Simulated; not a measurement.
# Single-point calculation, with input and output: Ga2O3

System: Ga2O3 (P-3m1, 5 atoms in the cell).
Method: DFT, PBE, plane waves, PAW, no spin polarisation.

The structure was built on a prototype by a generator. The geometry comes from this level: r2SCAN. It belongs to a series of runs on one base structure; here: low cutoff and coarse mesh. Figures and captions count atoms from 1; the log counts them from 0 in places.

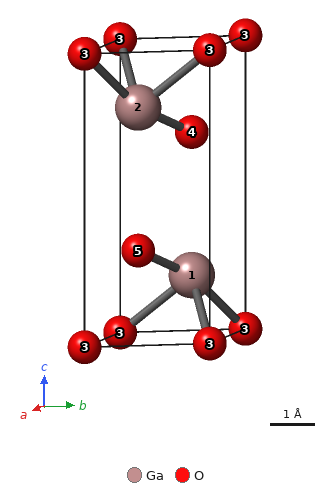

Figure 1. The structure (ball-and-stick view of the cell of the calculation, seen slightly off an axis; atoms are numbered from 1 in the order of the input).

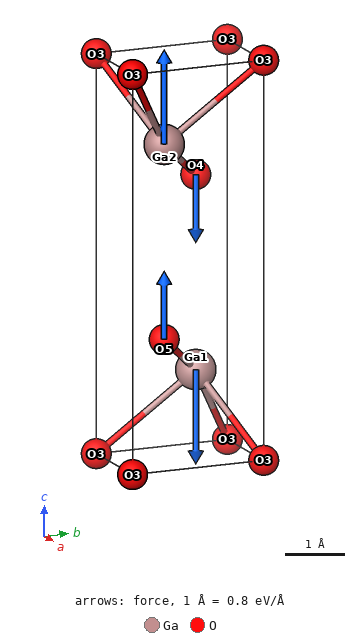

Figure 2. Forces on the atoms as blue arrows (ball-and-stick view of the cell of the calculation, seen slightly off an axis; atoms are numbered from 1 in the order of the input). The largest act on Ga1, Ga2 (1.31 eV/Å); O4, O5 (0.95 eV/Å). The geometry is not a stationary point of this energy.

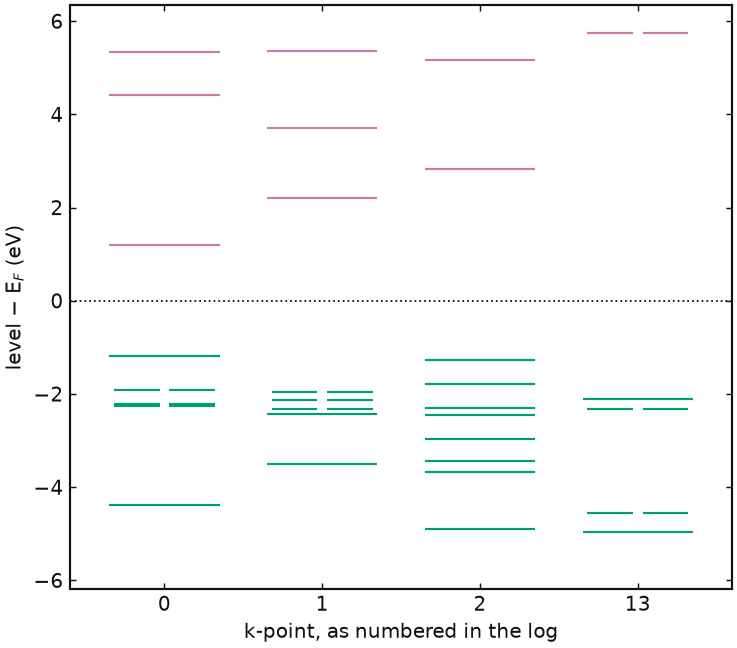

Figure 3. Kohn–Sham levels near the Fermi level (dotted) at the few k-points that the log prints; levels within 0.02 eV of each other stand side by side. Among these points the highest filled and lowest empty levels are 2.38 eV apart, which is the gap on the mesh.

The input and output of the run follow.

### Input
```yaml
crystal:
  lattice:
    - [2.9909461199, 0.0, 0.0]
    - [-1.49547306, 2.5902353212, 0.0]
    - [0.0, 0.0, 6.845786177]
  atoms:
    - { symbol: Ga, position: [0.3333333333, 0.6666666667, 0.2039202283] }
    - { symbol: Ga, position: [0.6666666667, 0.3333333333, 0.7960797717] }
    - { symbol: O, position: [0.0, 0.0, 0.0] }
    - { symbol: O, position: [0.3333333333, 0.6666666667, 0.691597905] }
    - { symbol: O, position: [0.6666666667, 0.3333333333, 0.308402095] }
kpoints:
  mp_grid: { grid: [6, 6, 2] }
  band_path:
    path:
      - [0.0, 0.0, 0.0]
      - [0.5, 0.0, 0.0]
      - [0.3333333333, 0.3333333333, 0.0]
      - [0.0, 0.0, 0.5]
      - [0.5, 0.0, 0.5]
      - [0.3333333333, 0.3333333333, 0.5]
    npoints: 1
hamiltonian:
  xc: pbe
scf:
  occupations: { method: fermi_dirac, width: 0.02 }
  n_extra_bands: 5
output:
  forces: true
  stress: true
  eigenvalues: true
basis:
  ecutwfc: 260
```

Launched with:
```bash
dft run input.yaml --threads 2 --pin off --max-ram 3686MiB --backend cpu --events-out ev --progress --plain --runs-dir out
```

### What the program printed
```
Warning: basis.ecutwfc = 260 eV is below the records' recommended 420 eV, and the density's cutoff is lower with it unless basis.ecutrho_ratio is high enough to keep the records' density cutoff: compare with a run at a higher cutoff
scf.n_extra_bands = 5 over 22 filled bands (N_el = 44.0): the run solves 27 bands
Engine: dft, aarch64-unknown-linux-gnu
Pseudopotentials: kind: paw
Pseudopotential: Ga, paw, valence charge 13, recommended cutoff 420 eV (normal), Ga.paw
Pseudopotential: O, paw, valence charge 6, recommended cutoff 420 eV (normal), O.paw
Functional definition: PBE
  parameter kappa = 0.804
  parameter beta = 0.06672455060314922
  exchange = pbe_x(kappa = kappa, mu = beta*pi^2/3)
  correlation = pbe_c(beta = beta)
Crystal: 5 atoms, lattice volume = 53.036 Å³
Basis set: ecut = 260 eV, 487 PW (Γ), exchange–correlation on 32×32×80 points (8 copies of the dense FFT grid, shifted against one another)
Bands: 27, of which v1, the nominal top of the filled ones, is band 22 counted from 1 (21 counted from 0)
Symmetry: 12 space group operations
Space group: P-3m1 (ITA 164), of the structure as read, at distance tolerance 3.8e-5 Å
k-points: 14 of 72
Non-local potential: Ga, projectors of the file, l = 0: 2, l = 1: 2, l = 2: 3, l = 3: 1
Non-local potential: O, projectors of the file, l = 0: 2, l = 1: 2, l = 2: 1
PAW form: soft (Blöchl's): semilocal exchange-correlation on the pseudo side does not see the compensation charge
PAW one-centre angular grid: Ga, 590 points (default); XC on 64 Gauss nodes
PAW one-centre angular grid: O, 110 points (default); XC on 64 Gauss nodes
Initial density: superposition of atomic densities (neutral atoms: chi_scale 0, normalization atom), corrected by the library's trained network
Initial wavefunctions: pseudopotential atomic-orbital guess
Functional: x = pbe(κ = 0.804, μ = 0.2195149727645171), c = pbe(β = 0.06672455060314922)
SCF iter   1: F=—  HF=-9263.634139 eV  |F-HF|=—  |Δ(HF+E_count)|=         —  Δρ=4.50e-2  dr2=3.29e-1  ethr=1.77e-3  ⟨swp⟩=6.0  Hψ=1492  notcnv=0
preconditioner: auto → Resta (q_TF=auto, 2.645 Å⁻¹)  ε∞=4.6  [insulator: Δε(μ)=2.296 eV  Ē_g=17.826 eV  σ=0.020 eV  W_gap=1.00  n_scr=22 (ndim 8)  ℏωp=33.8 eV  f_vac=0.088  D(μ)=0.00/eV (n_scr^D=0)  ε∞_Penn≈4.6]
SCF iter   2: F=—  HF=-9263.381433 eV  |F-HF|=—  |Δ(HF+E_count)|=   2.53e-1  Δρ=1.82e-2  dr2=4.47e-2  ethr=7.48e-4  ⟨swp⟩=2.0  Hψ=847  notcnv=0  defer=14
SCF iter   3: F=—  HF=-9263.391113 eV  |F-HF|=—  |Δ(HF+E_count)|=   9.68e-3  Δρ=7.90e-3  dr2=1.21e-2  ethr=1.02e-4  ⟨swp⟩=3.0  Hψ=725  notcnv=0  defer=14
SCF iter   4: F=—  HF=-9263.391315 eV  |F-HF|=—  |Δ(HF+E_count)|=   2.02e-4  Δρ=2.46e-3  dr2=2.72e-3  ethr=2.75e-5  ⟨swp⟩=2.1  Hψ=545  notcnv=0  defer=14
SCF iter   5: F=—  HF=-9263.390683 eV  |F-HF|=—  |Δ(HF+E_count)|=   6.31e-4  Δρ=4.03e-4  dr2=8.39e-5  ethr=6.17e-6  ⟨swp⟩=2.0  Hψ=556  notcnv=0  defer=14
SCF iter   6: F=—  HF=-9263.390716 eV  |F-HF|=—  |Δ(HF+E_count)|=   3.24e-5  Δρ=2.69e-4  dr2=2.63e-5  ethr=1.91e-7  ⟨swp⟩=2.0  Hψ=637  notcnv=0  defer=14
SCF iter   7: F=—  HF=-9263.390705 eV  |F-HF|=—  |Δ(HF+E_count)|=   1.05e-5  Δρ=6.00e-5  dr2=1.22e-6  ethr=5.99e-8  ⟨swp⟩=2.0  Hψ=640  notcnv=0  defer=14
SCF iter   8: F=—  HF=-9263.390705 eV  |F-HF|=—  |Δ(HF+E_count)|=   1.23e-7  Δρ=1.23e-5  dr2=1.01e-7  ethr=2.77e-9  ⟨swp⟩=2.3  Hψ=643  notcnv=0  defer=14
SCF iter   9: F=-9263.390705 eV  HF=-9263.390705 eV  |F-HF|=2.07e-9  |Δ(HF+E_count)|=   4.93e-8  Δρ=3.07e-6  dr2=4.76e-9  ethr=2.27e-10  ⟨swp⟩=8.6  Hψ=1496  notcnv=0
SCF 1 converged in 9 iterations: F = -9263.390705 eV  dr2 = 4.76e-9
  greatest PAW one-centre occupation: 0.995 electrons in one spin orbital (limit 2), on the Ga atom at site 1 (counted from 0), in its partial waves of l = 2
NSCF: frozen V_eff on 6 k-points
SCF converged after 9 iterations
Free energy (F): -9263.390705 eV
Harris-Foulkes:  -9263.390705 eV  (|F-HF|=2.07e-9)
Internal energy: -9263.390705 eV  (E = F + TS)
E sigma→0 (E₀):  -9263.390705 eV
Fermi energy:    9.087472 eV
--- Per-component energies (eV) ---
  E_band       = -79.713252
  E_kinetic    = 779.567446
  E_local      = -4962.354967  (includes V_loc(G=0)·N_el)
  E_nonlocal   = 1015.834705
  E_hartree    = 2245.980492
  E_xc         = -362.036590
  E_vxc        = -402.547691  (∫ρ·V_xc dr)
  E_paw        = -4486.097503  (= ΣΔE_a)
  E_vpaw       = -1002.185652  (= ΣTr[D̂ρ^β])
  E_aug_tail   = 0.013395  (compensation charges beyond the density's cutoff)
  E_ewald      = -3494.297683
  E_smearing   = -0.000000  (= −TS)
  E_closure    = -0.000000  (closes the sum)
  Σ components = -9263.390705   (vs F -9263.390705, Δ=0.00e0)
--- Forces (eV/Å), atoms counted from 1 ---
  atom   1  Ga     0.00000000     0.00000000    -1.30942081
  atom   2  Ga    -0.00000000     0.00000000     1.30942081
  atom   3  O      0.00000000     0.00000000     0.00000000
  atom   4  O      0.00000000    -0.00000000    -0.95001404
  atom   5  O     -0.00000000     0.00000000     0.95001404
  max |Σ_I F_I| component: 2.22e-16 eV/Å
--- Stress (GPa, compression-positive) ---
       13.620860       0.000000       0.000000
       -0.000000      13.620860       0.000000
        0.000000       0.000000       5.316119
  P = ⅓ Tr σ = 10.8526 GPa (108.526 kbar)
--- Band table (eV; the first three rows and the last of 14) ---
  k-point 0: bands = ["-11.3492", "-10.5853", "-9.2466", "-5.9546", "-5.9546", "-5.8905", "-5.8905", "-5.6346", "-5.6121", "-5.6121", "-5.6113", "-5.6113", "-5.5752", "2.7067", "4.6953", "6.8381", "6.8381", "6.8657", "6.8657", "7.1713", "7.1713", "7.8950", "10.2783", "13.5128", "14.4337", "19.4103", "20.4581"]
  k-point 1: bands = ["-11.2605", "-10.7474", "-9.1716", "-5.9542", "-5.9542", "-5.8968", "-5.8968", "-5.6454", "-5.6454", "-5.6309", "-5.6164", "-5.6003", "-5.6003", "2.4196", "5.5929", "6.6628", "6.7581", "6.7581", "6.9480", "6.9480", "7.1351", "7.1351", "11.2962", "12.8035", "14.4419", "18.9435", "20.3242"]
  k-point 2: bands = ["-11.0581", "-10.4276", "-9.2996", "-5.9005", "-5.8856", "-5.8497", "-5.8494", "-5.6801", "-5.6413", "-5.6242", "-5.5956", "-5.4460", "-5.4071", "2.8536", "4.1980", "5.4131", "5.6535", "6.1156", "6.6337", "6.7873", "7.3013", "7.8097", "11.9087", "14.2447", "15.4787", "17.8994", "20.1566"]
  k-point 13: bands = ["-9.9896", "-9.9896", "-9.2196", "-5.8506", "-5.7427", "-5.7427", "-5.6779", "-5.6335", "-5.6168", "-5.6168", "-5.4023", "-4.7643", "-4.7643", "1.8194", "1.8194", "2.5991", "4.1262", "4.5393", "4.5393", "6.7675", "6.7675", "6.9859", "14.8271", "14.8271", "18.3075", "18.9465", "18.9465"]
```

### Summary

```json
{"quantity": "outcome", "value": "converged"}
{"quantity": "space group (tolerance 0.01 Å)", "value": "P-3m1 (164)"}
{"quantity": "electrons treated", "value": "44"}
{"quantity": "free energy", "value": "−9263.3907 eV"}
{"quantity": "Fermi energy", "value": "9.087 eV"}
{"quantity": "gap on the k-point mesh", "value": "2.38 eV"}
{"quantity": "pressure", "value": "10.85 GPa"}
{"quantity": "largest force (length of the vector)", "value": "1.309 eV/Å"}
{"quantity": "hardware", "value": "2 threads of Arm Neoverse V2, 24 GiB of memory available, shared host"}
{"quantity": "wall time", "value": "0.65 s (CPU time 1.1 s)"}
{"quantity": "peak memory", "value": "0.26 GiB"}
```

### Remarks

The program warns: the cutoff is below the recommended one.
